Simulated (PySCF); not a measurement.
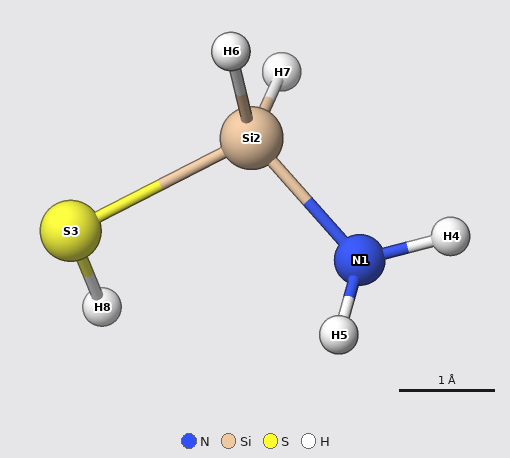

Fig. 1: The structure as given in the input (ball-and-stick view, seen at a tilt; atoms are numbered from 1 in the order of the input). Bond lengths as drawn: H–N 0.99 to 1.02 Å, H–S 1.33 Å, H–Si 1.47 Å, N–Si 1.72 Å and S–Si 2.15 Å.

# Geometry relaxation, with input and output: SiNH5S

SiNH5S, SMILES N[SiH2]S, computed with PBE0-D3(BJ)/def2-SVP geometry optimisation, gas phase (PySCF 2.14.0).

It belongs to a series of runs on one base structure; here: H on Si replaced by NH2.

**The input**
```
{"job": {"xc": "PBE0", "basis": "def2-SVP", "d3": "d3bj", "grid": 1, "shake": 0.01, "kind": "geom"}, "charge": 0, "multiplicity": 1}
N     -0.876300    -0.756810     0.338710
Si     0.112190     0.646420     0.232900
S      1.372820     0.299820    -1.470390
H     -1.529280    -0.797060     1.082780
H     -1.284360    -1.133750    -0.519940
H     -0.486020     1.947510    -0.078560
H      0.923960     0.666530     1.453450
H      1.822130    -0.891810    -1.091410
```

The first line tells a small driver script what to run in PySCF; the rest is the geometry in Å.

Machine: 1 CPU thread, shared host.

Command:
```bash
OMP_NUM_THREADS=1 python <driver script> task.json out
```

**The program's output**
```
step   0  E = -744.90666629  max force = 0.019273
step   1  E = -744.90965340  max force = 0.006955
step   2  E = -744.91012922  max force = 0.001674
step   3  E = -744.91028622  max force = 0.002381
step   4  E = -744.91041145  max force = 0.002458
step   5  E = -744.91054161  max force = 0.001777
step   6  E = -744.91062405  max force = 0.000529
step   7  E = -744.91065893  max force = 0.000642
step   8  E = -744.91067543  max force = 0.000594
step   9  E = -744.91068397  max force = 0.000437
optimisation converged
```

**Trajectory as extended XYZ (Å, eV, eV/Å), 10 frames, from step=0 to step=9**
```
8
Properties=species:S:1:pos:R:3:forces:R:3 step=0 energy=-20269.94285
N    -0.8763   -0.7568    0.3387    0.2262  -0.1055  -0.9910
Si    0.1122    0.6464    0.2329    0.6040  -0.8709  -0.6239
S     1.3728    0.2998   -1.4704   -0.1299   0.7507  -0.4528
H    -1.5293   -0.7971    1.0828   -0.8362  -0.2403   0.9644
H    -1.2844   -1.1338   -0.5199    0.1359   0.2111   0.2645
H    -0.4860    1.9475   -0.0786   -0.2466   0.5152   0.0028
H     0.9240    0.6665    1.4534    0.0993   0.2753   0.5319
H     1.8221   -0.8918   -1.0914    0.1473  -0.5357   0.3043
8
Properties=species:S:1:pos:R:3:forces:R:3 step=1 energy=-20270.02413
N    -0.9339   -0.7563    0.3273   -0.3576  -0.0759  -0.2224
Si    0.1874    0.5539    0.2059   -0.1434   0.3010   0.0207
S     1.3966    0.2947   -1.5454    0.0651  -0.2492   0.1930
H    -1.5415   -0.8161    1.1448    0.2135   0.0006  -0.0878
H    -1.4884   -0.9258   -0.5158    0.1656  -0.0282   0.2431
H    -0.4013    1.9148   -0.0198    0.0324  -0.0034  -0.0413
H     0.9522    0.6190    1.4832    0.0708  -0.0923   0.0099
H     1.8857   -0.9045   -1.1324   -0.0464   0.1473  -0.1152
8
Properties=species:S:1:pos:R:3:forces:R:3 step=2 energy=-20270.03708
N    -0.9363   -0.7473    0.3193   -0.0812   0.0861  -0.0690
Si    0.1757    0.5739    0.2056   -0.0271   0.0523   0.0452
S     1.3998    0.2880   -1.5288    0.0293  -0.0210   0.0047
H    -1.5214   -0.8283    1.1462    0.0757  -0.0266   0.0257
H    -1.4860   -0.9417   -0.5134    0.0148  -0.0428   0.0233
H    -0.3922    1.9420   -0.0269    0.0116  -0.0262  -0.0265
H     0.9498    0.6114    1.4810   -0.0042  -0.0307   0.0045
H     1.8672   -0.9184   -1.1351   -0.0188   0.0088  -0.0079
8
Properties=species:S:1:pos:R:3:forces:R:3 step=3 energy=-20270.04135
N    -0.9389   -0.7346    0.3134   -0.0012   0.1225  -0.0263
Si    0.1717    0.5874    0.2027    0.0183  -0.0826   0.0303
S     1.4062    0.2870   -1.5221    0.0130   0.0508  -0.0419
H    -1.4981   -0.8397    1.1538    0.0257  -0.0388   0.0376
H    -1.4891   -0.9533   -0.5108   -0.0228  -0.0246  -0.0122
H    -0.3822    1.9579   -0.0361   -0.0050  -0.0055  -0.0142
H     0.9420    0.6045    1.4815   -0.0228   0.0140   0.0077
H     1.8449   -0.9297   -1.1345   -0.0053  -0.0357   0.0191
8
Properties=species:S:1:pos:R:3:forces:R:3 step=4 energy=-20270.04476
N    -0.9436   -0.7181    0.3081    0.0262   0.1032   0.0018
Si    0.1713    0.5975    0.1981    0.0343  -0.1264   0.0053
S     1.4159    0.2864   -1.5193    0.0027   0.0559  -0.0327
H    -1.4674   -0.8562    1.1655    0.0052  -0.0403   0.0283
H    -1.4999   -0.9584   -0.5046   -0.0359  -0.0030  -0.0212
H    -0.3708    1.9703   -0.0479   -0.0097   0.0080  -0.0046
H     0.9310    0.6017    1.4835   -0.0232   0.0385   0.0065
H     1.8201   -0.9435   -1.1356    0.0004  -0.0360   0.0166
8
Properties=species:S:1:pos:R:3:forces:R:3 step=5 energy=-20270.04830
N    -0.9523   -0.6955    0.3039    0.0173   0.0416   0.0194
Si    0.1735    0.6054    0.1911    0.0338  -0.0914  -0.0180
S     1.4294    0.2832   -1.5182   -0.0047   0.0290  -0.0030
H    -1.4218   -0.8841    1.1822   -0.0007  -0.0305   0.0136
H    -1.5241   -0.9532   -0.4918   -0.0306   0.0183  -0.0175
H    -0.3559    1.9811   -0.0646   -0.0075   0.0103   0.0001
H     0.9170    0.6054    1.4860   -0.0123   0.0389   0.0028
H     1.7908   -0.9626   -1.1407    0.0047  -0.0163   0.0027
8
Properties=species:S:1:pos:R:3:forces:R:3 step=6 energy=-20270.05054
N    -0.9632   -0.6749    0.3041   -0.0068  -0.0152   0.0219
Si    0.1767    0.6086    0.1839    0.0202  -0.0206  -0.0197
S     1.4405    0.2772   -1.5190   -0.0059   0.0006   0.0142
H    -1.3758   -0.9161    1.1975    0.0029  -0.0133   0.0025
H    -1.5566   -0.9358   -0.4743   -0.0147   0.0272  -0.0079
H    -0.3428    1.9866   -0.0811   -0.0034   0.0024  -0.0031
H     0.9073    0.6143    1.4861    0.0005   0.0164  -0.0017
H     1.7705   -0.9804   -1.1492    0.0072   0.0026  -0.0063
8
Properties=species:S:1:pos:R:3:forces:R:3 step=7 energy=-20270.05149
N    -0.9731   -0.6615    0.3081   -0.0129  -0.0330   0.0124
Si    0.1791    0.6082    0.1782    0.0034   0.0199  -0.0065
S     1.4457    0.2708   -1.5218   -0.0041  -0.0101   0.0118
H    -1.3435   -0.9405    1.2086    0.0060  -0.0002  -0.0021
H    -1.5872   -0.9139   -0.4569   -0.0044   0.0232   0.0014
H    -0.3351    1.9871   -0.0937   -0.0010  -0.0038  -0.0075
H     0.9060    0.6206    1.4823    0.0065  -0.0046  -0.0037
H     1.7647   -0.9913   -1.1569    0.0065   0.0087  -0.0057
8
Properties=species:S:1:pos:R:3:forces:R:3 step=8 energy=-20270.05194
N    -0.9814   -0.6529    0.3139   -0.0056  -0.0261  -0.0017
Si    0.1804    0.6064    0.1733   -0.0064   0.0305   0.0063
S     1.4460    0.2650   -1.5268   -0.0020  -0.0100   0.0024
H    -1.3208   -0.9575    1.2180    0.0054   0.0058  -0.0010
H    -1.6148   -0.8918   -0.4395   -0.0024   0.0124   0.0071
H    -0.3310    1.9852   -0.1036    0.0001  -0.0055  -0.0077
H     0.9106    0.6219    1.4754    0.0068  -0.0144  -0.0035
H     1.7677   -0.9965   -1.1627    0.0042   0.0073  -0.0020
8
Properties=species:S:1:pos:R:3:forces:R:3 step=9 energy=-20270.05217
N    -0.9882   -0.6470    0.3203    0.0032  -0.0108  -0.0133
Si    0.1811    0.6040    0.1686   -0.0078   0.0225   0.0121
S     1.4424    0.2598   -1.5343   -0.0007  -0.0054  -0.0056
H    -1.3027   -0.9690    1.2271    0.0028   0.0068   0.0026
H    -1.6408   -0.8707   -0.4211   -0.0036   0.0010   0.0092
H    -0.3290    1.9824   -0.1116    0.0007  -0.0038  -0.0040
H     0.9193    0.6182    1.4661    0.0042  -0.0137  -0.0021
H     1.7745   -0.9980   -1.1673    0.0012   0.0034   0.0010
```

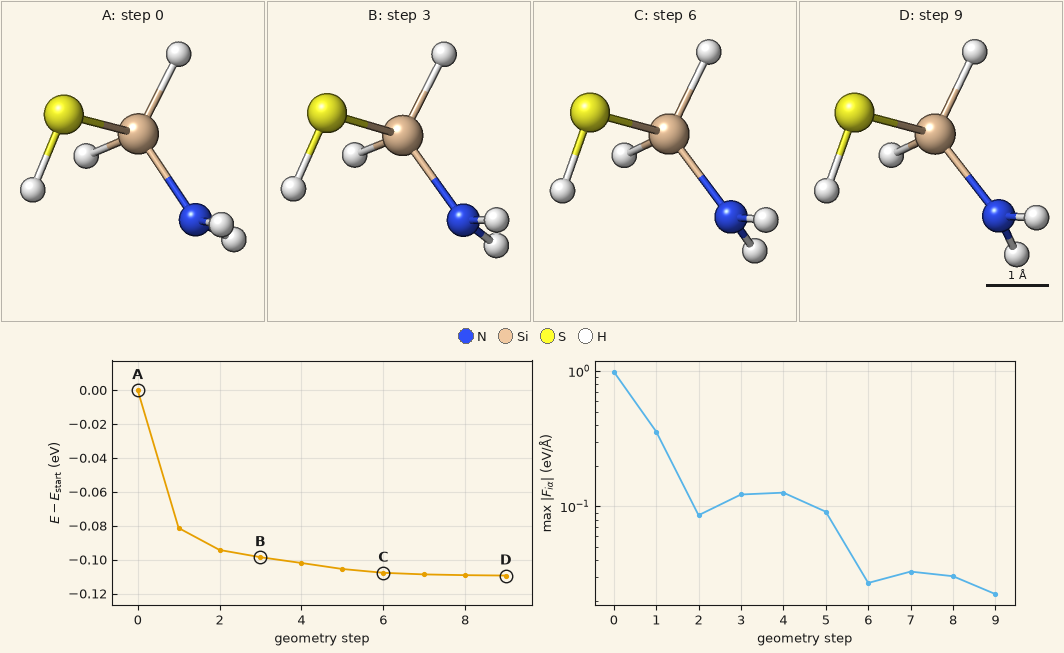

Fig. 2: Frames of the relaxation (ball-and-stick view, seen at a tilt) above the curves, on which the letters mark them (steps are counted from 0).

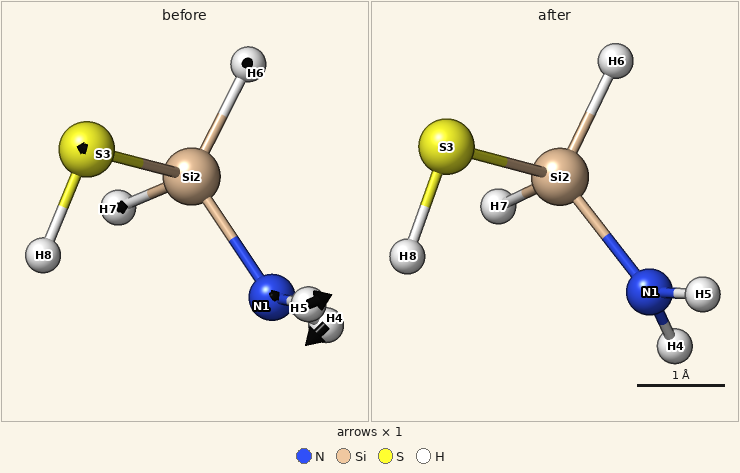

Fig. 3: Before (left) and after (right) the relaxation, at one scale (ball-and-stick view, seen at a tilt). The black arrows give the displacements, at true length. H4 moves most after the best rigid fit: 0.35 Å. Largest moves by element: H 0.35 Å, S 0.12 Å, N 0.11 Å, Si 0.08 Å. Distances before and after: Si2–H6 1.466 → 1.496 Å, Si2–H7 1.466 → 1.493 Å, S3–H8 1.329 → 1.352 Å, N1–H4 0.991 → 1.012 Å. Among the angles that change: N1–Si2–S3 104.7° → 110.7°, H6–Si2–H7 113.0° → 108.8°, Si2–N1–H4 117.3° → 121.5°. The energy falls by 0.109 eV in 9 geometry steps. Largest force component: 0.99 eV/Å at the start, 0.022 eV/Å at the end. (Atoms are counted from 1 in the order of the input.)

**Summary**

| quantity | value |
| --- | --- |
| outcome | converged |
| total energy | −744.910684 hartree |
| dipole moment | 2.49 D |
| point group | C1 |
| wall time | 16 s |
| peak memory | 0.32 GiB |

Hardware: one thread of Arm Neoverse V1. The machine was shared with other jobs.
